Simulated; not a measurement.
# Simulated STM of Al(331), part 3 of 3

What would an STM show on Al(331) at several biases?

Plane-wave DFT, PBE, built-in PAW (the session's first sound run).

So far, work function, upper face (eV): step 2 (relaxation, PBE) 3.99; step 3 (band densities for the images, PBE) 3.99; step 4 (another functional: hamiltonian.xc = "r2scan") 4.01.

## (5) Another functional: hamiltonian.xc = "lda"

This step: plane-wave DFT, LDA, built-in PAW; Tersoff-Hamann images, but for the change named below.

The geometry is kept and the functional is LDA; other changes against the main runs: but for the change named below files.

The input, input.yaml:

```yaml
crystal:
  lattice:
    - [2.86378246, 0.0, 0.0]
    - [-1.43189123, 6.24146918, 0.0]
    - [0.0, 0.0, 25.3622034996]
  atoms:
    - { symbol: Al, position: [0.05263158, 0.10526316, 0.3351443813] }
    - { symbol: Al, position: [0.736842105, 0.47368421, 0.3717789632] }
    - { symbol: Al, position: [0.42105263, 0.84210526, 0.4084135452] }
    - { symbol: Al, position: [0.1053890656, 0.2107349005, 0.4445394117] }
    - { symbol: Al, position: [0.7920692484, 0.5807036616, 0.4830027485] }
    - { symbol: Al, position: [0.4738909348, 0.9478266418, 0.5177442602] }
    - { symbol: Al, position: [0.1612627014, 0.3191063316, 0.5541071184] }
    - { symbol: Al, position: [0.846600667, 0.6901468269, 0.5955908511] }
    - { symbol: Al, position: [0.5283537488, 0.052044102, 0.6269401373] }
    - { symbol: Al, position: [0.2066893053, 0.4084711291, 0.6616087294] }
kpoints:
  mp_grid: { grid: [22, 10, 1] }
hamiltonian:
  xc: lda
scf:
  occupations: { method: fermi_dirac, width: 0.05 }
  convergence: { dr2_threshold: 1.0e-09 }
  n_extra_bands: 22
efield:
  axis: 3
  dipole_correction: true
  ramp_position: 0.97
  ramp_width: 0.06
output:
  band_densities: [{ e_range: [-1.0, 0] }, { e_range: [0, 1.0] }]
  write_potential: true
  write_density: true
  volumetric_format: npy
```

Started as:

```bash
> dft run input.yaml --threads 2 --pin off --max-ram 3072MiB --backend cpu --events-out ev --progress --plain --runs-dir out
```

Numbers of over 12 decimals in the logs are rounded to 6 here.

The log of the run:

```text
[...]
Crystal: 10 atoms, lattice volume = 453.329 Å³
Basis set: ecut = 420 eV, 8849 PW (Γ)
Bands: 37, of which v1, the nominal top of the filled ones, is band 15 counted from 1 (14 counted from 0)
Symmetry: 1 space group operations
[...]
k-points: 112 of 220 (time reversal used)
[...]
SCF iter   1: F=—  HF=-5126.139807 eV  |F-HF|=—  |Δ(HF+E_count)|=         —  Δρ=2.37e-3  dr2=9.17e-2  ethr=1.77e-3  p=-0.003 e·Å  D=-1.12e-3 V/Å  ΔV_dip=0.03 eV  dr2_dipole=1.73e-3  V_vac-E_F(+/−)=4.20/4.17 eV  ⟨swp⟩=8.3  Hψ=24228  notcnv=0  defer=938
[...]
SCF iter   7: F=-5126.127300 eV  HF=-5126.127300 eV  |F-HF|=5.09e-10  |Δ(HF+E_count)|=   5.93e-9  Δρ=3.06e-7  dr2=9.26e-10  ethr=3.33e-12  p=0.001 e·Å  D=5.87e-4 V/Å  ΔV_dip=-0.01 eV  dr2_dipole=3.72e-11  V_vac-E_F(+/−)=4.16/4.17 eV  ⟨swp⟩=19.5  Hψ=31301  notcnv=0
SCF 1 converged in 7 iterations: F = -5126.127300 eV  dr2 = 9.26e-10
[...]
SCF converged after 7 iterations
Free energy (F): -5126.127300 eV
[...]
Internal energy: -5126.092813 eV  (E = F + TS)
E sigma→0 (E₀):  -5126.110057 eV
Entropy (-TS):   -0.034487 eV (-3.449 meV/atom)
Fermi energy:    0.229568 eV
Dipole field:    D = 0.000593 V/Å  (p = 0.001485 e·Å, saw-weighted, corrected)
Work function:   Φ+ = 4.1586 eV   Φ− = 4.1736 eV
[...]
--- Band table (eV; the first three rows and the last of 112) ---
  k-point 0: bands = [... 11 lower, -1.8410, -1.7976, -0.7707, 0.7596, 0.8250, 1.5014, 3.2390, 3.2595, ... 18 higher]
  k-point 1: bands = [... 11 lower, -2.2929, -1.3861, -0.6600, 0.3867, 1.0826, 1.7168, 2.7828, 2.8820, ... 18 higher]
  k-point 2: bands = [... 11 lower, -2.2348, -1.2077, -0.4237, 0.2473, 1.0852, 1.6284, 2.1143, 2.3896, ... 18 higher]
  k-point 111: bands = [... 11 lower, -1.3908, -0.7416, -0.7340, -0.3997, -0.3910, 0.3902, 0.6525, 0.8322, ... 18 higher]
--- Band densities, each state counted as filled ---
  window                                       electrons  max residual (eV)  cut levels
  e_range: [-1, 0]                              4.345455             1.1e-5           0
  e_range: [0, 1]                               5.009091             4.9e-4           0
```

Elapsed: 63 s, on 2 threads of Intel Xeon 6975P-C (Granite Rapids), shared host; peak memory 2.2 GiB; 2.1 min of CPU time.

This step gave:

```
energy at zero smearing   : -5126.1101 eV
work function, upper face : 4.159 eV
dipole along the normal   : 0.001485 e·Å
decay constant at -1 V    : 1.188 Å⁻¹
decay constant at +1 V    : 1.036 Å⁻¹
```

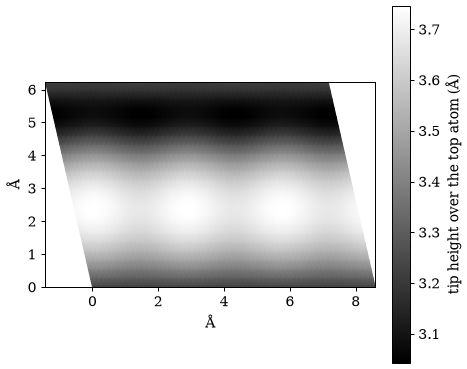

Tip height over the top atom over a1 and a2. Constant current at the density 6.389e-05 e/Å^3, sample bias -1 V. The cell is repeated, with its origin at the lower left corner.

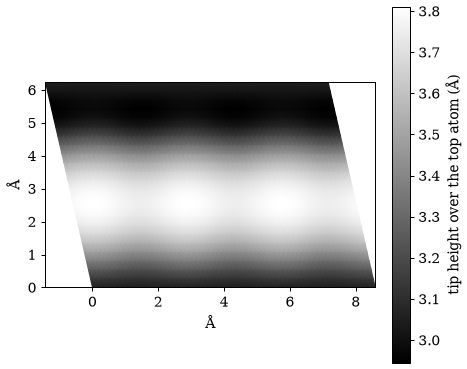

Tip height over the top atom over a1 and a2. Constant current at the density 1.749e-04 e/Å^3, sample bias +1 V. The cell is repeated, with its origin at the lower left corner.

The work function comes to 4.16 eV, +0.17 eV from the first level.

## (6) The same run with other settings

This step: plane-wave DFT, PBE, built-in PAW; Tersoff-Hamann images.

A run with a changed input: it repeats the earlier run that gave the images with kpoints.mp_grid.grid from [22, 10, 1] to [6, 3, 1]; its output block differs too.

input.yaml: that of step 5 with these lines changed.

```diff
@@ -17,5 +17,5 @@
 kpoints:
-  mp_grid: { grid: [22, 10, 1] }
+  mp_grid: { grid: [6, 3, 1] }
 hamiltonian:
-  xc: lda
+  xc: pbe
 scf:
```

The log of the run:

```text
[...]
Crystal: 10 atoms, lattice volume = 453.329 Å³
Basis set: ecut = 420 eV, 8849 PW (Γ)
Bands: 37, of which v1, the nominal top of the filled ones, is band 15 counted from 1 (14 counted from 0)
Symmetry: 1 space group operations
[...]
k-points: 10 of 18 (time reversal used)
[...]
SCF iter   1: F=—  HF=-5372.916737 eV  |F-HF|=—  |Δ(HF+E_count)|=         —  Δρ=1.44e-3  dr2=6.68e-2  ethr=1.77e-3  p=-0.003 e·Å  D=-1.12e-3 V/Å  ΔV_dip=0.03 eV  dr2_dipole=2.83e-3  V_vac-E_F(+/−)=4.00/3.97 eV  ⟨swp⟩=8.4  Hψ=2162  notcnv=0  defer=90
[...]
SCF iter   8: F=-5372.912035 eV  HF=-5372.912035 eV  |F-HF|=2.65e-10  |Δ(HF+E_count)|=   5.05e-9  Δρ=2.13e-7  dr2=4.60e-10  ethr=3.33e-12  p=0.002 e·Å  D=9.49e-4 V/Å  ΔV_dip=-0.02 eV  dr2_dipole=7.02e-12  V_vac-E_F(+/−)=3.99/4.02 eV  ⟨swp⟩=20.1  Hψ=2605  notcnv=0
SCF 1 converged in 8 iterations: F = -5372.912035 eV  dr2 = 4.60e-10
[...]
SCF converged after 8 iterations
Free energy (F): -5372.912035 eV
[...]
Internal energy: -5372.884319 eV  (E = F + TS)
E sigma→0 (E₀):  -5372.898177 eV
Entropy (-TS):   -0.027716 eV (-2.772 meV/atom)
Fermi energy:    0.400065 eV
Dipole field:    D = 0.000946 V/Å  (p = 0.002371 e·Å, saw-weighted, corrected)
Work function:   Φ+ = 3.9932 eV   Φ− = 4.0172 eV
[...]
--- Band table (eV; the first three rows and the last of 10) ---
  k-point 0: bands = [... 11 lower, -1.6879, -1.6412, -0.6114, 0.9344, 1.0089, 1.6846, 3.4063, 3.4433, ... 18 higher]
  k-point 1: bands = [... 11 lower, -1.5281, -0.8359, -0.1913, 0.2399, 0.7218, 0.9453, 2.0016, 2.3453, ... 18 higher]
  k-point 2: bands = [... 11 lower, -1.6000, -0.8328, -0.0840, 1.0726, 1.5688, 2.1906, 2.4506, 2.8962, ... 18 higher]
  k-point 9: bands = [... 11 lower, -1.5829, -1.2282, -0.7160, -0.2015, 0.0508, 0.5349, 0.9658, 1.2228, ... 18 higher]
--- Band densities, each state counted as filled ---
  window                                       electrons  max residual (eV)  cut levels
  e_range: [-1, 0]                              4.222222             6.4e-6           0
  e_range: [0, 1]                               4.666667             4.6e-4           0
```

It took 7.5 s on 2 threads; peak memory 0.64 GiB.

| quantity | this run | earlier run | difference |
| --- | --- | --- | --- |
| work function, upper face (eV) | 3.993 | 3.989 | 0.0042 |
| dipole along the normal (e·Å) | 0.002371 | 0.001831 | 5.4e-4 |
| decay constant at -1 V (Å⁻¹) | 1.150 | 1.163 | -0.013 |
| corrugation at -1 V, setpoint from 3.5 Å (Å) | 0.6760 | 0.7383 | -0.062 |
| decay constant at +1 V (Å⁻¹) | 1.050 | 1.004 | 0.046 |
| corrugation at +1 V, setpoint from 3.5 Å (Å) | 1.019 | 0.9188 | 0.10 |

What moves beyond 0.01 in its unit (for the dipole 0.5 % and 5e-5 e·Å, for corrugations under 0.1 Å a tenth of their size): dipole along the normal (+0.000539 e·Å), corrugation at +1 V, setpoint from 3.5 Å (+0.1 Å), corrugation at -1 V, setpoint from 3.5 Å (-0.0623 Å), decay constant at +1 V (+0.0456 Å⁻¹) and decay constant at -1 V (-0.0131 Å⁻¹).

The change shows in the results, which are not taken further.

## (7) Varying the input

This step: plane-wave DFT, PBE, built-in PAW; Tersoff-Hamann images, but for the change named below.

An input spoilt on purpose, to show how the run answers: it repeats the earlier run that gave the images with hamiltonian.xc from pbe to scan0x, and scf.max_iter set to 50; its output block differs too.

input.yaml: that of step 6 with these lines changed.

```diff
@@ -17,5 +17,5 @@
 kpoints:
-  mp_grid: { grid: [6, 3, 1] }
+  mp_grid: { grid: [22, 10, 1] }
 hamiltonian:
-  xc: pbe
+  xc: scan0x
 scf:
@@ -24,2 +24,3 @@
   n_extra_bands: 22
+  max_iter: 50
 efield:
```

The log of the run:

```text
Error: YAML parse error: error: line 20 column 7: hamiltonian.xc: unknown variant `scan0x`, expected one of `lda`, `lda-pw`, `pw92`, `pbe`, `pbesol`, `rpbe`, `revpbe`, `blyp`, `pbe0`, `revpbe0`, `b3lyp`, `b3lyp5`, `hse06`, `wpbeh`, `hiss`, `lc_wpbe`, `cam_b3lyp`, `hf`, `r2scan`, `r2scanh`, `r2scan0`, `r2scan50`
  --> <input>:20:7
   |
18 |   mp_grid: { grid: [22, 10, 1] }
19 | hamiltonian:
20 |   xc: scan0x
   |       ^ hamiltonian.xc: unknown variant `scan0x`, expected one of `lda`, `lda-pw`, `pw92`, `pbe`, `pbesol`, `rpbe`, `revpbe`, `blyp`, `pbe0`, `revpbe0`, `b3lyp`, `b3lyp5`, `hse06`, `wpbeh`, `hiss`, `lc_wpbe`, `cam_b3lyp`, `hf`, `r2scan`, `r2scanh`, `r2scan0`, `r2scan50`
21 | scf:
22 |   occupations: { method: fermi_dirac, width: 0.05 }
   |
```

Run time: 0.03 s. Hardware: 2 threads; peak memory 0.027 GiB.

The program refused the input before any cycle.

The program's message: “Error: YAML parse error: error: line 20 column 7: hamiltonian.xc: unknown variant `scan0x`, expected one of `lda`, `lda-pw`, `pw92`, `pbe`, `pbesol`, `rpbe`, `revpbe`, `blyp`, `pbe0`, `revpbe0`, `b3ly …”

The fault put into the input: an unknown functional.

## (8) Summary of results

```
work function                                                         : 3.99 eV
filled states, sample bias -0.3 V, setpoint the mean density at 3.5 Å : corrugation 0.75 Å, highest over Al
filled states, sample bias -1 V, setpoint the mean density at 3.5 Å   : corrugation 0.74 Å, highest over Al
filled states, sample bias -2 V, setpoint the mean density at 3.5 Å   : corrugation 0.81 Å, highest over Al
empty states, sample bias +0.3 V, setpoint the mean density at 3.5 Å  : corrugation 0.88 Å, highest over Al
empty states, sample bias +1 V, setpoint the mean density at 3.5 Å    : corrugation 0.92 Å, highest over Al
empty states, sample bias +2 V, setpoint the mean density at 3.5 Å    : corrugation 0.86 Å, highest over Al
```

What this shows: The bright spots lie over Al in the filled states and over Al in the empty states, with corrugations from 0.74 to 0.92 Å. Between 3 and 5 Å the density falls as exp(−2κz) with κ from 0.91 to 1.19 Å⁻¹, so the current drops by a factor of 6.2 to 11 per ångström. On this stepped face the corrugation is mostly the profile of the step. The Tersoff-Hamann model takes an s-wave tip and leaves out forces between tip and sample. The in-plane cell was held at the value typed in, not relaxed.

[Logs are printed without paths, hosts, clocks, repeated set-up lines and the standing remarks that a program may print on its own settings, such as how far it seeks lower states.]

[Hosts, paths, dates, database ids (printed as entryN), source tags and the programs' standing remarks are cut or masked in the printed files.]
